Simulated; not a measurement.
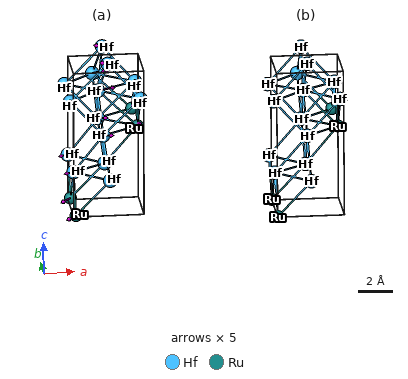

The structure of a crystal of Hf₃Ru (built on the Cu3Au (L1_2)_221 type) (coarse preliminary run) before (left) and after (right) a relaxation, at one scale. The purple arrows give the displacements (the part carried along by the change of the cell is left out), magnified 5 times.

The picture is a ball-and-stick view of the cell of the calculation, repeated 1 × 2 × 1 with one cell outlined, seen from a free direction.

Method: DFT PBE, scalar-relativistic, plane waves, PAW.

Input file:
```yaml
crystal:
  lattice:
    - [-4.269821293, -0.0380289461, -0.0417311285]
    - [-0.0417311285, -0.0694253674, -4.4037826329]
    - [-0.0760578921, -8.8527837178, -0.1388507348]
  atoms:
    - { symbol: Hf, position: [0.9941153978, 0.5011882242, 0.7448936845] }
    - { symbol: Hf, position: [1.0380486883, 0.4833180553, 0.2546361456] }
    - { symbol: Hf, position: [0.5306977055, 0.522045172, 0.9949713258] }
    - { symbol: Hf, position: [0.4646233519, 0.5202318143, 0.4973706169] }
    - { symbol: Hf, position: [0.4286808045, 0.9839329922, 0.7546038037] }
    - { symbol: Hf, position: [0.5220834711, 1.0116495262, 0.2431817416] }
    - { symbol: Ru, position: [1.0364640638, 1.0262694903, 1.0076144397] }
    - { symbol: Ru, position: [0.9852865171, 0.9513647255, 0.5027282422] }
basis:
  ecutwfc: 420
kpoints:
  mp_grid: { grid: [6, 6, 4] }
hamiltonian:
  xc: pbe
scf:
  occupations: { method: gaussian, width: 0.1 }
output:
  forces: true
  stress: true
  eigenvalues: true
relax:
  adjacent_minimum: "off"
  f_tol: 0.015
  max_steps: 120
  cell: { stress_tol: 0.15 }
```

Run as
```bash
dft run input.yaml --threads 1 --pin off --max-ram 2560MiB --backend cpu --events-out ev --progress --plain --runs-dir out
```

Summarise the run.

Answer. The run was cut off at its time limit before the relaxation converged, so the last structure is only a point on the way. After 3 geometry steps the energy has fallen by 83.4 meV per atom. Largest force component: 1.5 eV/Å at the start, 0.19 eV/Å at the end. The pressure goes from −4.19 to −0.42 GPa. The largest move relative to the cell is that of Hf5, 0.25 Å along [2 1 0]. By element the largest moves are Hf 0.25 Å, Ru 0.17 Å. Cell: a 4.270 → 4.051 Å (−5.1 %), b 4.405 → 4.411 Å (+0.2 %), c 8.854 → 8.877 Å (+0.3 %), α 88.2° → 88.7°, β 89.0° → 89.6°, γ 88.9° → 89.3°. Volume −4.7 %. Among the contacts that change: Hf5–Ru7 3.470 → 3.051 Å, Hf1–Hf5 3.350 → 3.052 Å, Hf4–Ru8 3.317 → 3.033 Å, Hf2–Hf4 3.235 → 3.004 Å. The space group stays P1 (No. 1). Cost: 18 min on 1 thread of Arm Neoverse V1, on a shared host, peak memory 1.1 GiB.
